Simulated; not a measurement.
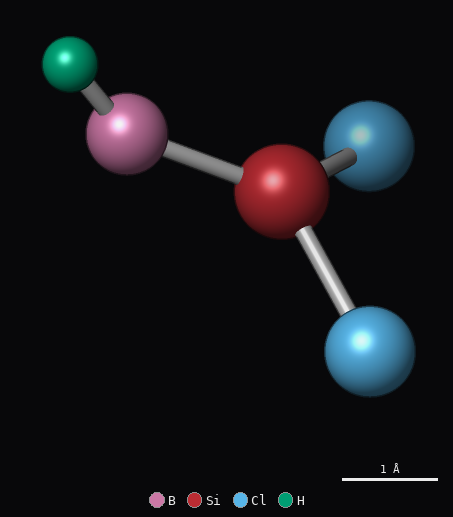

BSiHCl$_{2}$, before the relaxation. The picture is a ball-and-stick view, seen from a free direction.

The run was meant to prepare an end point of a later path (hydrogen shift) calculation, from a guessed geometry; whether the relaxed structure still is that end point isn't judged here.

Theory: UKS B3LYP/6-31G*.

Input
```yaml
crystal:
  periodic: [false, false, false]
  atoms:
    - { symbol: B, position_ang: [-0.40743, 1.30915, -0.07108] }
    - { symbol: Si, position_ang: [0.137, -0.42663, 0.02157] }
    - { symbol: Cl, position_ang: [1.45535, -1.1961, 1.36397] }
    - { symbol: Cl, position_ang: [-0.87492, -2.02315, -0.72678] }
    - { symbol: H, position_ang: [-0.31, 2.33673, -0.58768] }
magnetization:
  spin_polarized: true
basis:
  gaussian: { orbitals: "6-31G*" }
hamiltonian:
  xc: b3lyp
relax:
  f_tol: 0.02
  max_steps: 50
```

Run as
```bash
dft run input.yaml --threads 2 --pin off --max-ram 3072MiB --backend cpu --events-out ev --progress --plain --runs-dir out
```

Q: Predict the outcome.

A: The atom that moves furthest after the best rigid fit is Si2 (0.33 Å). Largest moves by element: Si 0.33 Å, Cl 0.16 Å, H 0.09 Å, B 0.07 Å. Among the contacts that change: B1–Si2 1.822 → 1.912 Å, Si2–Cl3 2.033 → 2.084 Å, B1–H5 1.154 → 1.187 Å. Bond angles that change, for instance: B1–Si2–Cl3 126.0° → 113.3°, Si2–B1–H5 147.8° → 143.1°, Cl3–Si2–Cl4 105.6° → 110.0°. After 6 geometry steps the energy has fallen by 0.187 eV. The largest force component goes from 0.73 to 0.014 eV/Å. The run took 17 s on 2 threads of AMD EPYC 9R45 96-Core Processor (Zen 5) (shared host), peak memory 0.24 GiB.

The structure at the end:

```xyz
5

B    -0.3973    1.2397   -0.0533
Si    0.3656   -0.5071   -0.2051
Cl    1.4273   -1.0935    1.4894
Cl   -1.0276   -1.9709   -0.7137
H    -0.3681    2.3317   -0.5172
```

The end point in the same view:

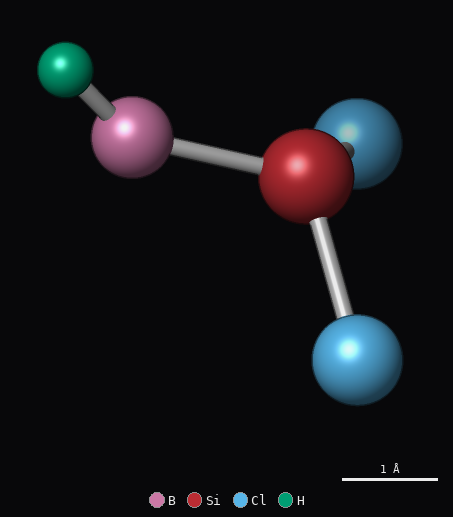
